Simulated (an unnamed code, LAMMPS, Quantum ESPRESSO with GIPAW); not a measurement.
# What 29Si NMR sees in a model thiosilicate glass

The model is a thiosilicate glass of 30 atoms, Si10S20, relaxed by DFT.

```xyz
30
Lattice="8.9351 -0.0334 -0.2326 -0.0334 8.8202 -0.0391 -0.2326 -0.0391 8.5009" Properties=species:S:1:pos:R:3 pbc="T T T"
Si    2.1925    2.8813    2.0353
Si   -0.0957    2.6088    8.0496
Si    7.8539    6.1897    8.0149
Si    8.5374    8.6112    5.5174
Si    5.2143    4.3074    3.9364
Si    2.0231    5.9840    1.4553
Si    5.8362    8.0677    3.4740
Si    2.6992    8.6519    4.2224
Si    6.2713    1.9795    1.4859
Si    4.7077    4.5577    7.8343
S     1.6127    7.9312    5.9611
S     7.0268    7.6750    6.7335
S     4.6606    8.9216    5.0701
S     6.4738    5.9924    3.6719
S     3.1670    6.8941    3.0568
S     6.6508    2.7899    3.4658
S     4.0119    4.0803    2.1414
S     5.5402    2.5396   -0.4841
S     4.0484    4.2871    5.7132
S     3.0007    5.6149   -0.4438
S     7.9810    8.5266    3.4525
S     5.1664    0.1428    1.6371
S     2.2018    2.1496    0.0132
S     8.5162    4.5402    6.8865
S     1.8224    1.7270    3.7947
S    -0.5319    1.9172    6.0818
S     6.0409    5.7416    9.0640
S     0.5915    7.4420    0.8289
S     8.3279    1.5624    1.0247
S     0.7434    4.4553    2.2551
```

Atoms are numbered through the whole cell, in this order.

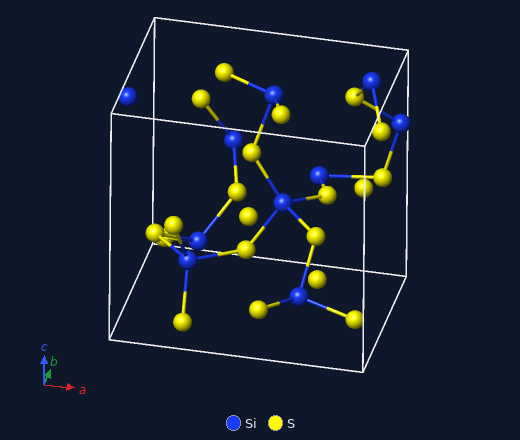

The relaxed model (silicon blue, sulfur yellow). Bonds to atoms that aren't drawn are left out.

| atom | surroundings | further | mean bond (Å) | bridge angle (°) |
| --- | --- | --- | --- | --- |
| Si1 | Q4 | next 4 Si | 2.155 | 110 |
| Si2 | Q4 | next 4 Si | 2.161 | 112 |
| Si3 | Q4 | next 4 Si | 2.132 | 112 |
| Si4 | Q4 | next 4 Si | 2.139 | 110 |
| Si5 | Q4 | next 4 Si | 2.140 | 122 |
| Si6 | Q4 | next 4 Si | 2.155 | 113 |
| Si7 | Q4 | next 4 Si | 2.182 | 109 |
| Si8 | Q4 | next 4 Si | 2.160 | 115 |
| Si9 | Q4 | next 4 Si | 2.161 | 111 |
| Si10 | Q4 | next 4 Si | 2.189 | 120 |

Q: Estimate the NMR parameters of these atoms (PBE; GIPAW shieldings, PAW field gradients).

σ_iso holds no macroscopic shape term. These nuclei have spin ½ and no quadrupolar coupling.

| atom | σ_iso (ppm) | span (ppm) |
| --- | --- | --- |
| Si1 | 323.2 | 115.9 |
| Si2 | 305.0 | 98.2 |
| Si3 | 324.8 | 90.3 |
| Si4 | 316.1 | 44.6 |
| Si5 | 331.8 | 142.2 |
| Si6 | 355.3 | 134.6 |
| Si7 | 325.9 | 135.7 |
| Si8 | 311.1 | 55.3 |
| Si9 | 324.2 | 106.1 |
| Si10 | 308.3 | 182.6 |

The shares of structural units belong to this one small cell, cooled at 100 K/ps, and are not those of a real glass. The network was inherited from an oxide model and only relaxed after the swap, so homopolar bonds and edge-sharing tetrahedra are likely too rare. The k mesh (2×2×2, shifted) is coarse and was not converged for this cell. The reference line of 29Si has a scatter of 1.4 ppm.

Simulated data, not a measurement (program: the unnamed code and Quantum ESPRESSO with GIPAW).

Measured cost of this study's runs, whether or not they are used above (PBE, SiS2, 30 atoms, k-mesh 2×2×2), on shared hosts:

| program | run | cutoff | hardware | wall time |
| --- | --- | --- | --- | --- |
| unnamed code | SCF and fields at the nuclei | 420 eV | 4 threads of Arm Neoverse V1 | 16 s |

Each time is that of one step. Some steps read the files of earlier runs, which need not all be listed here.

[Logs are printed without paths, hosts, clocks, repeated set-up lines and the standing remarks that a program may print on its own settings, such as how far it seeks lower states.]

[Hosts, paths, dates, database ids (printed as entryN), source tags and the programs' standing remarks are cut or masked in the printed files.]

[Where a shifted k mesh is named, it is that of the shielding runs; field gradients and relaxations by the unnamed code can have run on the unshifted mesh.]

[This study's Quantum ESPRESSO runs used a patched development version (8.0dev).]
